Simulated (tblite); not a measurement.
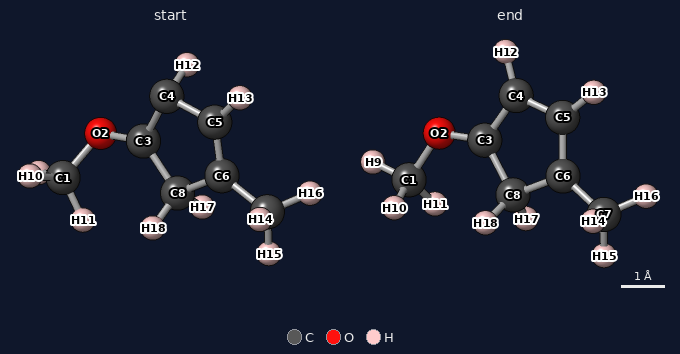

The structure of C7H10O (charge +1, multiplicity 2) before (left) and after (right) a relaxation, at one scale.

Style: ball-and-stick. Shown at a tilt.

These are results of tblite 0.8.0, GFN2-xTB geometry optimisation, gas phase, not measurements. 

Q: Summarise the run.

A: H10 moves most after the best rigid fit: 0.96 Å. Largest moves by element: H 0.96 Å, C 0.36 Å, O 0.31 Å. Some distances before and after: C3–C4 1.488 → 1.403 Å, O2–C3 1.357 → 1.291 Å, C5–C6 1.324 → 1.387 Å, C4–H12 1.122 → 1.074 Å. Among the angles between lasting bonds that change: C5–C4–H12 104.8° → 126.3°, C3–C4–H12 105.6° → 124.6°, C6–C8–H17 105.4° → 111.4°. Among other motions, torsion angles change about O2–C3 by about 40°. After 120 geometry steps the energy has fallen by 51.9 kcal/mol.

The GFN2-xTB geometry optimisation behind this (18 atoms in its input) needed 0.64 s on one thread of Arm Neoverse V2, with a peak memory of 0.18 GiB. The host was shared, so the time is rough.
